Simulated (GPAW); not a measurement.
**Ag: optical spectrum from first principles**

Aim: the dielectric function of Ag, and the optical constants that follow from it.

Calculated with GPAW 26.7.0; DFT, PBE, plane-wave PAW (GPAW data sets), scalar-relativistic, RPA, optical limit.

**1. Set-up**

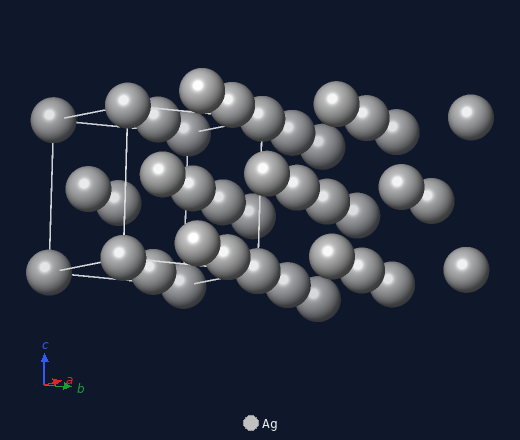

Start, viewed from a free direction; silver light grey. 2×2×1 cells are drawn. This picture shows the conventional cell, with its axes. Some periodic images of atoms are drawn too.

**2. Ground state**

First the ground state: is it a metal or has it a gap?

This step: DFT, PBE, plane-wave PAW (GPAW data sets), scalar-relativistic, ground state (GPAW 26.7.0).

The input, gs.py:

```python
from ase import Atoms
from ase.dft.bandgap import bandgap
from gpaw import GPAW, PW, FermiDirac

atoms = Atoms(['Ag'],
              cell=[[0.000000000000, 2.042750000000, 2.042750000000],
                    [2.042750000000, 0.000000000000, 2.042750000000],
                    [2.042750000000, 2.042750000000, 0.000000000000]],
              scaled_positions=[[0.000000000000, 0.000000000000, 0.000000000000]],
              pbc=[True, True, True])
atoms.calc = GPAW(mode=PW(500), xc='PBE', kpts={'size': (9, 9, 9), 'gamma': True},
                  occupations=FermiDirac(0.05), maxiter=150, txt='gs.txt')
print('energy (eV)', atoms.get_potential_energy())
print('Fermi level (eV)', atoms.calc.get_fermi_level())
print('valence electrons', atoms.calc.get_number_of_electrons())
print('gap (eV)', bandgap(atoms.calc, output=None)[0])
print('direct gap (eV)', bandgap(atoms.calc, direct=True, output=None)[0])
atoms.calc.write('gs.gpw')
```

Launch:

```
$ OMP_NUM_THREADS=1 python gs.py
```

Numbers of over 12 decimals in the logs are rounded to 6 here.

Output:

```text
__  _  _
 | _ |_)|_||  |
 |__||  | ||/\| - 26.7.0

Versions:
  Python: 3.12.14
  ASE:    3.29.0
  Numpy:  2.5.5
  Scipy:  1.18.1
  Libxc:  7.0.0

Input parameters:
  mode=PW(ecut=500.0),
  kpts=MonkhorstPack(size=(9, 9, 9), gamma=True),
  maxiter=150,
  occupations=Occupations(name='fermi-dirac', width=0.05, fixmagmom=False),
  xc=XC(name='PBE')

Diagonalizing LCAO Hamiltonian
Converting LCAO to pw mode

       Ag

Atoms  # Å, Bohr magnetons
|   | symbol |        x |        y |        z |    initial magnetic moments |
| 0 |     Ag | 0.000000 | 0.000000 | 0.000000 | ( 0.0000,  0.0000,  0.0000) |

Unit cell  # Å
| periodic |        x |        y |        z |  lengths |    angles |
|      yes | 0.000000 | 2.042750 | 2.042750 | 2.888885 | 60.000000 |
|      yes | 2.042750 | 0.000000 | 2.042750 | 2.888885 | 60.000000 |
|      yes | 2.042750 | 2.042750 | 0.000000 | 2.888885 | 60.000000 |

Number of symmetries: 48
Symmetry operations  # r_c * U_cc + t_c -> r_c
|    | kind |            matrix            |
|  0 |  σ   |  1, 0, 0,  1, 0,-1,  1,-1, 0 |
|  1 |  C2  |  1, 0, 0,  1,-1, 0,  1, 0,-1 |
|  2 |  E   |  1, 0, 0,  0, 1, 0,  0, 0, 1 |
|  3 |  σ   |  1, 0, 0,  0, 0, 1,  0, 1, 0 |
|  4 |  C4  |  1, 0,-1,  1, 0, 0,  1,-1, 0 |
|  5 |  S6  |  1, 0,-1,  1,-1, 0,  1, 0, 0 |
|  6 |  σ   |  1, 0,-1,  0, 1,-1,  0, 0,-1 |
|  7 |  C3  |  1, 0,-1,  0, 0,-1,  0, 1,-1 |
|  8 |  S6  |  1,-1, 0,  1, 0, 0,  1, 0,-1 |
|  9 |  C4  |  1,-1, 0,  1, 0,-1,  1, 0, 0 |
| 10 |  C3  |  1,-1, 0,  0,-1, 1,  0,-1, 0 |
| 11 |  σ   |  1,-1, 0,  0,-1, 0,  0,-1, 1 |
| 12 |  σ   |  0, 1, 0,  1, 0, 0,  0, 0, 1 |
| 13 |  C4  |  0, 1, 0,  0, 1,-1, -1, 1, 0 |
| 14 |  C3  |  0, 1, 0,  0, 0, 1,  1, 0, 0 |
| 15 |  S6  |  0, 1, 0, -1, 1, 0,  0, 1,-1 |
| 16 |  C2  |  0, 1,-1,  1, 0,-1,  0, 0,-1 |
| 17 |  σ   |  0, 1,-1,  0, 1, 0, -1, 1, 0 |
| 18 |  S4  |  0, 1,-1,  0, 0,-1,  1, 0,-1 |
| 19 |  C4  |  0, 1,-1, -1, 1, 0,  0, 1, 0 |
| 20 |  C3  |  0, 0, 1,  1, 0, 0,  0, 1, 0 |
| 21 |  σ   |  0, 0, 1,  0, 1, 0,  1, 0, 0 |
| 22 |  S6  |  0, 0, 1,  0,-1, 1, -1, 0, 1 |
| 23 |  C4  |  0, 0, 1, -1, 0, 1,  0,-1, 1 |
| 24 |  S4  |  0, 0,-1,  1, 0,-1,  0, 1,-1 |
| 25 |  C3  |  0, 0,-1,  0, 1,-1,  1, 0,-1 |
| 26 |  C2  |  0, 0,-1,  0,-1, 0, -1, 0, 0 |
| 27 |  S6  |  0, 0,-1, -1, 0, 0,  0,-1, 0 |
| 28 |  S4  |  0,-1, 1,  1,-1, 0,  0,-1, 0 |
| 29 |  C4  |  0,-1, 1,  0, 0, 1, -1, 0, 1 |
| 30 |  C2  |  0,-1, 1,  0,-1, 0,  1,-1, 0 |
| 31 |  σ   |  0,-1, 1, -1, 0, 1,  0, 0, 1 |
| 32 |  C3  |  0,-1, 0,  1,-1, 0,  0,-1, 1 |
| 33 |  S6  |  0,-1, 0,  0, 0,-1, -1, 0, 0 |
| 34 |  S4  |  0,-1, 0,  0,-1, 1,  1,-1, 0 |
| 35 |  C2  |  0,-1, 0, -1, 0, 0,  0, 0,-1 |
| 36 |  C2  | -1, 1, 0,  0, 1, 0,  0, 1,-1 |
| 37 |  S6  | -1, 1, 0,  0, 1,-1,  0, 1, 0 |
| 38 |  S4  | -1, 1, 0, -1, 0, 1, -1, 0, 0 |
| 39 |  C3  | -1, 1, 0, -1, 0, 0, -1, 0, 1 |
| 40 |  S6  | -1, 0, 1,  0, 0, 1,  0,-1, 1 |
| 41 |  C2  | -1, 0, 1,  0,-1, 1,  0, 0, 1 |
| 42 |  C3  | -1, 0, 1, -1, 1, 0, -1, 0, 0 |
| 43 |  S4  | -1, 0, 1, -1, 0, 0, -1, 1, 0 |
| 44 |  C2  | -1, 0, 0,  0, 0,-1,  0,-1, 0 |
| 45 |  i   | -1, 0, 0,  0,-1, 0,  0, 0,-1 |
| 46 |  σ   | -1, 0, 0, -1, 1, 0, -1, 0, 1 |
| 47 |  C2  | -1, 0, 0, -1, 0, 1, -1, 1, 0 |

BZ-sampling:
  Number of BZ points: 729
  Number of IBZ points: 35

  Monkhorst-Pack size: [9, 9, 9]
  Monkhorst-Pack shift: [0, 0, 0]

K-points  # in reciprocal-cell coordinates
|     |                                coordinates |     weight |
|   0 | (  0.00000000,   0.00000000,   0.00000000) | 0.00137174 |
|   1 | (  0.11111111,   0.11111111,   0.00000000) | 0.00823045 |
|   2 | (  0.11111111,   0.11111111,   0.11111111) | 0.01097394 |
|   3 | (  0.22222222,   0.11111111,   0.11111111) | 0.01646091 |
|   4 | (  0.22222222,   0.22222222,   0.00000000) | 0.00823045 |
|   5 | (  0.22222222,   0.22222222,   0.11111111) | 0.03292181 |
|   6 | (  0.22222222,   0.22222222,   0.22222222) | 0.01097394 |
|   7 | (  0.33333333,   0.22222222,   0.11111111) | 0.03292181 |
|   8 | (  0.33333333,   0.22222222,   0.22222222) | 0.03292181 |
|   9 | (  0.33333333,   0.33333333,  -0.33333333) | 0.01646091 |
| ... |                                            |            |
|  34 | (  0.44444444,   0.44444444,   0.44444444) | 0.01097394 |

Plane wave coefficients: 448
Cutoff: 500.0 eV

Spin-components: 1 (collinear spins)
Bands:           12
Projectors:      6
Spin-degeneracy: 2
Datatype:        complex128

Parallelization:
  kpt:    1
  domain: 1
  band:   1

Density:
  Valence electrons: 17.0
  Components: 1
  Grid points: [15 15 15]
  Charge: 0.0  # |e|

Potential:
  Grid points: [15 15 15]

species:
  Ag:
    name:    Silver
    id:
    Z:       47.0
    valence: 17
    core:    30
    charge:  0.0  # [|e|]
    compensation charges:
      type: gauss
      rc: 0.40  # [Å]
      lmax: 2
    cutoffs:
      filter: 2.35  # [Å]
      core: 2.19  # [Å]
    projectors
    | kind |    occ | energy [eV] | rcut [Å] |
    |   5s |  1.000 |      -4.401 |    1.286 |
    |   4p |  6.000 |     -58.577 |    1.328 |
    |   5p |  0.000 |      -0.738 |    1.328 |
    |   4d | 10.000 |      -7.446 |    1.180 |
    |    s |        |      22.811 |    1.286 |
    |    d |        |      19.766 |    1.180 |

    Using partial waves for Ag as LCAO basis

Reference energy: -144597.826354  # eV

eigensolver:
  PPCG
  Converge bands: occupied
  niter=2

density mixing:
  MSR1-Mixer
  Pratt-step length: 0.05
  Maximum mixing coefficient: 0.75
  Old densities: 10
  SVD Regularization: 0.005
  Good broyden scale: 1.0
  Trust region scale: 1.0
  Backstep threshold: 4.0
  History deletion threshold: 6.0
  Fourier metric: weight=20.0, sigma=0.015

occupation numbers:
  Fermi-Dirac:
    width: 0.0500  # eV

poisson solver:
  ecut: 4000.0  # eV

xc functional:
  name: PBE with 2 nearest neighbor stencil

convergence criteria:
- Maximum [total energy] change in last 3 cyles: 0.0005 eV / valence electron
- Maximum integral of absolute [dens]ity change: 0.0001 electrons / valence electron
- Maximum integral of absolute [eigenst]ate change: 4e-08 eV^2 / valence electron
maximum number of iterations: 150

SCF iterations
|iter     |      energy | eigst |  dens |
|iter:   1||   -3.127043 | -0.48 |       |
|iter:   2||   -3.065101 | -2.97 | -1.31 |
|iter:   3||   -2.877004 | -2.34 | -1.37 |
|iter:   4||   -2.874474 | -3.99 | -2.14 |
|iter:   5||   -2.873708c| -4.16 | -2.40 |
|iter:   6||   -2.873709c| -6.58 | -3.87 |
|iter:   7||   -2.873710c| -7.12 | -4.14c|
|iter:   8||   -2.873710c| -8.39c| -5.36c|

Converged in 8 steps
SCF loop duration: 2.761 s (0.345 s/step)
Energy contributions relative to reference atoms: (reference = -144597.826354)

Energy contributions:
  Kinetic:          -0.604262
  Coulomb:          -0.542506
  Zero:              0.171498
  External:          0.000000
  Xc:               -1.898032
  Entropy:          -0.000815
  Spinorbit:         0.000000
  ----------------------------
  Free energy:      -2.874117
  Extrapolated:     -2.873710

dipole moment: (-12.761480, -12.761480, -12.761480)  # |e|*Ang

Fermi level: 8.573
Eigenvalues  # (at kpt = [0.000, 0.000, 0.000])
| band index |      eig [eV] | occ [0-2] |
|          0 |       -47.118 |     2.000 |
|          1 |       -47.118 |     2.000 |
|          2 |       -47.118 |     2.000 |
|          3 |         0.478 |     2.000 |
|          4 |         3.489 |     2.000 |
|          5 |         3.489 |     2.000 |
|          6 |         3.489 |     2.000 |
|          7 |         4.528 |     2.000 |
|          8 |         4.528 |     2.000 |
|          9 |        24.590 |     0.000 |
|         10 |        28.153 |     0.000 |
|         11 |        28.153 |     0.000 |

No gap
No difference between direct/indirect transitions

--- standard output ---
energy (eV) -2.873710
Fermi level (eV) 8.572684
valence electrons 17.0
gap (eV) 0.0
direct gap (eV) 0.0
```

Elapsed: 4.5 s, on 1 thread of Arm Neoverse V1, shared host; peak memory 0.14 GiB.

Numbers from this step:

* energy: -2.874 eV
* Fermi energy: 8.573 eV
* electrons: 17

There are states at the Fermi level within the smearing, so the occupations stay smeared and the carriers get a Drude term.

**3. Bands for the response**

At the fixed density, many empty bands are solved on the mesh of the response, since the spectrum sums over them.

This step: DFT, PBE, plane-wave PAW (GPAW data sets), scalar-relativistic, bands at fixed density (GPAW 26.7.0).

The input, nscf.py:

```python
from ase.dft.bandgap import bandgap
from gpaw import GPAW, FermiDirac

calc = GPAW('gs.gpw').fixed_density(kpts={'size': (21, 21, 21), 'gamma': True}, nbands=26, convergence={'bands': 20},
                                    occupations=FermiDirac(0.05), txt='nscf.txt')
print('gap (eV)', bandgap(calc, output=None)[0])
print('direct gap (eV)', bandgap(calc, direct=True, output=None)[0])
print('top band over the Fermi level (eV)', min(calc.get_eigenvalues(kpt=k)[19] for k in range(len(calc.get_ibz_k_points()))) - calc.get_fermi_level())
calc.write('full.gpw', mode='all')
```

Launch:

```
$ OMP_NUM_THREADS=1 python nscf.py
```

Output:

```text
Diagonalizing LCAO Hamiltonian
Converting LCAO to pw mode
convergence criteria:
- Maximum integral of absolute [eigenst]ate change: 4e-08 eV^2 / valence electron
maximum number of iterations: 150

SCF iterations
|iter     |      energy | eigst |  dens |
|iter:   1||             | +2.96 |       |
|iter:   2||             | +0.77 |       |
|iter:   3||             | -1.63 |       |
|iter:   4||             | -3.32 |       |
|iter:   5||             | -4.74 |       |
|iter:   6||             | -6.53 |       |
|iter:   7||             | -7.41c|       |
SCF steps: 7
  __  _  _
 | _ |_)|_||  |
 |__||  | ||/\| - 26.7.0

Versions:
  Python: 3.12.14
  ASE:    3.29.0
  Numpy:  2.5.5
  Scipy:  1.18.1
  Libxc:  7.0.0

Input parameters:
  mode=PW(ecut=500.0),
  convergence={'bands': 20},
  gpts=array([15, 15, 15]),
  kpts=MonkhorstPack(size=(21, 21, 21), gamma=True),
  maxiter=150,
  nbands=26,
  occupations=Occupations(name='fermi-dirac', width=0.05, fixmagmom=False),
  parallel={},
  xc=XC(name='PBE')

--- standard output ---
gap (eV) 0.0
direct gap (eV) 0.0
top band over the Fermi level (eV) 30.211914
```

It took 41 s on 1 thread; peak memory 0.21 GiB.

**4. Dielectric function, RPA**

Transitions between filled and empty bands, summed over the zone, give the optical response, so mesh, band count and broadening shape it.

The induced potential is part of this response.

This step: DFT, PBE, plane-wave PAW (GPAW data sets), scalar-relativistic, RPA, optical limit (GPAW 26.7.0).

The input, df.py:

```python
from gpaw.response.df import DielectricFunction

df = DielectricFunction('full.gpw', frequencies={'type': 'nonlinear', 'domega0': 0.03, 'omega2': 8},
                        ecut=50,
                        eta=0.15,
                        nbands=20,
                        rate=0.05,
                        txt='df.txt')
for direction in ['x']:
    df.get_dielectric_function(xc='RPA', direction=direction, filename=f'df_{direction}.csv')
```

Launch:

```
$ OMP_NUM_THREADS=1 python df.py
```

Output:

```text
Using integrator: PointIntegrator
NonLinearFrequencyDescriptor(from 0.000 to 98.221 eV, 539 points)
Nonperiodic BCs:  [False False False]
Using integrator: PointIntegrator
NonLinearFrequencyDescriptor(from 0.000 to 98.221 eV, 539 points)
Nonperiodic BCs:  [False False False]
Using integrator: PointIntegrator

Calculating chi0 body with:
    Ground state adapter containing:
    Number of spins: 1
    Number of kpoints: 9261
    Number of irreducible kpoints: 286
    Number of completely occupied states: 8
    Number of partially occupied states: 9

    Linear response parametrization:
    q_c: [0.0, 0.0, 0.0]
    Number of frequency points: 539
    Planewave cutoff: 50.0
    Number of bands: 20
    Number of planewaves: 15
    Broadening (eta): 0.15

Integrating chi0 body.

Symmetries of q_c:
    Direct symmetries (Uq -> q): 48
    Indirect symmetries (TUq -> q): 0
In total 48 allowed symmetries.

286 groups of equivalent kpoints. 96.911781% reduction.

Integral kind: spectral function

Calculating chi0 optical extensions with:
    Ground state adapter containing:
    Number of spins: 1
    Number of kpoints: 9261
    Number of irreducible kpoints: 286
    Number of completely occupied states: 8
    Number of partially occupied states: 9

    Linear response parametrization:
    Number of frequency points: 539
    Planewave cutoff: 50.0
    Number of bands: 20
    Number of planewaves: 15
    Broadening (eta): 0.15
Integrating chi0 head and wings.

Symmetries of q_c:
    Direct symmetries (Uq -> q): 48
    Indirect symmetries (TUq -> q): 0
In total 48 allowed symmetries.

286 groups of equivalent kpoints. 96.911781% reduction.

Integral kind: spectral function wings

Calculating drude chi0 with:
    Number of frequency points:539
    Plasma frequency decay rate: 0.05 eV

    Ground state adapter containing:
    Number of spins: 1
    Number of kpoints: 9261
    Number of irreducible kpoints: 286
    Number of completely occupied states: 8
    Number of partially occupied states: 9

Symmetries of q_c:
    Direct symmetries (Uq -> q): 48
    Indirect symmetries (TUq -> q): 0
In total 48 allowed symmetries.

286 groups of equivalent kpoints. 96.911781% reduction.

Integral kind: intraband
Plasma frequency:
[[9.75-0.j 0.  +0.j 0.  +0.j]
 [0.  +0.j 9.75-0.j 0.  -0.j]
 [0.  +0.j 0.  -0.j 9.75-0.j]]
```

Run time: 11 s. Hardware: 1 thread; peak memory 0.21 GiB.

This step gave:

```
main peak of the optical conductivity above 1 eV, first axis : 3.865 eV
```

Some rows of df_x.csv (energy; Re and Im without local fields; Re and Im with them):

```text
0.000000, 38036.690267, -0.000000, 38036.649690, -0.000000
0.460735, -428.108855, 94.983542, -428.149494, 94.983501
0.943989, -101.436596, 11.277393, -101.477440, 11.277305
1.451455, -40.430129, 3.169837, -40.471369, 3.169685
1.984998, -19.218623, 1.337242, -19.260575, 1.336975
2.546682, -9.109188, 0.846399, -9.152624, 0.845738
3.138794, -2.316295, 1.816861, -2.362760, 1.808813
3.763875, -0.284471, 6.103057, -0.299055, 6.111779
4.424758, -2.151982, 4.848351, -2.189359, 4.836863
5.124608, -2.261570, 4.013524, -2.305126, 4.002814
5.866977, -1.473146, 2.628733, -1.527270, 2.619273
6.655862, -0.850246, 1.910493, -0.890136, 1.910215
7.495775, -0.323645, 1.641916, -0.366589, 1.650107
8.391833, 0.001927, 1.700201, -0.049660, 1.713392
9.349861, 0.215610, 1.590250, 0.147003, 1.597701
10.376517, 0.374476, 1.557477, 0.281819, 1.543223
11.479449, 0.628591, 1.463064, 0.529243, 1.412708
12.667487, 0.817226, 1.680885, 0.739429, 1.607388
13.950874, 0.331755, 1.642906, 0.301813, 1.542554
```

Im ε, E ∥ x against photon energy; read off at these points:

| photon energy (eV) | Im ε, E ∥ x |
| --- | --- |
| 1 | 9.51 |
| 2 | 1.31 |
| 3 | 1.19 |
| 4 | 5.60 |
| 5 | 4.11 |
| 6 | 2.65 |
| 7 | 1.94 |
| 8 | 1.79 |
| 9 | 1.78 |
| 10 | 1.72 |
| 11 | 1.42 |
| 12 | 1.37 |
| 13 | 1.59 |

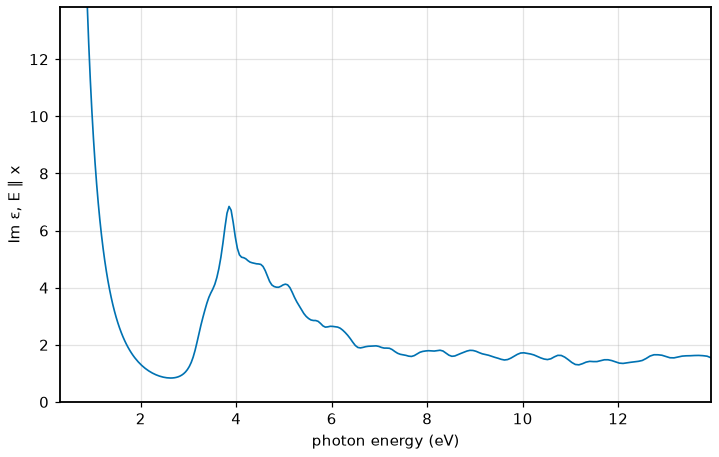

Im ε, E ∥ x against photon energy. Below 1 eV the curve runs off the scale.

(Continued in part 2 of 2.)

[Machine, clock and banner lines and Python warnings are left out of the logs.]

[Logs are printed without paths, hosts, clocks, repeated set-up lines and the standing remarks that a program may print on its own settings, such as how far it seeks lower states.]

[Hosts, paths, dates, database ids (printed as entryN), source tags and the programs' standing remarks are cut or masked in the printed files.]
